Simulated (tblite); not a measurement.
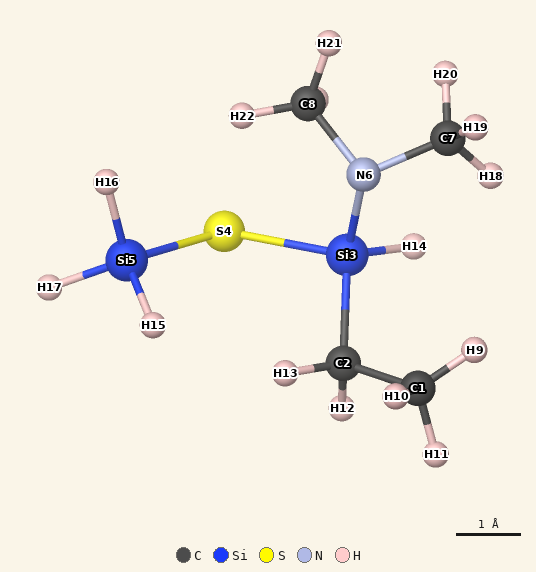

This is the input geometry for a relaxation of C$_{4}$H$_{15}$NSSi$_{2}$. Style: ball-and-stick. Shown face on.

Theory: GFN2-xTB geometry optimisation, gas phase (tblite).

```xyz
23

C    -1.6256   -2.2738    0.3376
C    -1.6516   -0.9433   -0.3648
Si    0.0045   -0.2736   -0.8117
S    -0.3378    1.7567   -1.4910
Si   -1.4801    2.8405   -0.0153
N     1.1742   -0.1636    0.5078
C     2.2278   -1.1637    0.4012
C     1.8956    1.1162    0.3199
H    -0.7121   -2.8556    0.2650
H    -1.9683   -2.1199    1.4034
H    -2.4506   -2.8963   -0.1199
H    -2.2405   -1.0943   -1.2970
H    -2.2044   -0.2222    0.2637
H     0.6250   -1.0751   -1.8827
H    -2.3427    1.9622    0.7659
H    -0.5280    3.5240    0.8714
H    -2.2986    3.8857   -0.6587
H     2.0003   -1.9396   -0.3432
H     2.4710   -1.6135    1.4026
H     3.1868   -0.6868    0.0768
H     2.8666    1.1284    0.8259
H     1.2921    1.9784    0.6049
H     2.0918    1.1562   -0.7787
```

### Predict the outcome.

The largest move after the best rigid fit is that of H10, 2.08 Å. By element the largest moves are H 2.08 Å, C 0.85 Å, N 0.50 Å, S 0.41 Å, Si 0.23 Å. Some distances before and after: C2–Si3 1.841 → 1.900 Å, Si3–N6 1.767 → 1.719 Å, C1–H10 1.130 → 1.088 Å, N6–C8 1.481 → 1.446 Å. Among the angles between lasting bonds that change: Si3–N6–C8 106.4° → 121.1°, N6–Si3–H14 107.3° → 117.2°, S4–Si3–H14 110.4° → 100.6°. Among other motions, groups turn about C1–C2 by about 45°, C2–Si3 by about 40°, S4–Si5 by about 35°. The energy falls by 131.8 kJ/mol in 274 geometry steps.

The structure at the end:

```xyz
23

C    -1.4461   -2.5096   -0.1922
C    -1.4703   -0.9977   -0.0037
Si   -0.0780   -0.1054   -0.9388
S    -0.7179    1.8420   -1.6317
Si   -1.5695    2.7582    0.1019
N     1.2514    0.1499    0.1210
C     1.7228   -0.8789    1.0186
C     2.2913    1.1014   -0.2017
H    -1.5511   -2.7633   -1.2438
H    -0.5099   -2.9346    0.1625
H    -2.2619   -2.9802    0.3543
H    -2.4306   -0.6240   -0.3604
H    -1.4239   -0.7635    1.0614
H     0.2023   -0.7682   -2.2189
H    -2.7652    2.0200    0.4950
H    -0.5940    2.7584    1.1854
H    -1.8859    4.0998   -0.3566
H     0.9073   -1.5427    1.2863
H     2.1158   -0.4189    1.9290
H     2.5227   -1.4736    0.5628
H     2.6566    1.5733    0.7138
H     1.8921    1.8675   -0.8604
H     3.1374    0.6171   -0.7007
```

The end point in the same view:

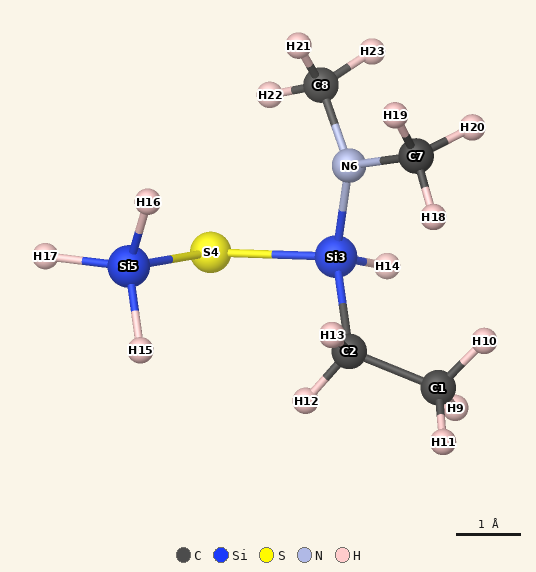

Run time: the GFN2-xTB geometry optimisation behind this (23 atoms in its input) needed 3.4 s on one thread of Arm Neoverse V1, with a peak memory of 0.18 GiB. The host was shared with other jobs, which can slow a run.
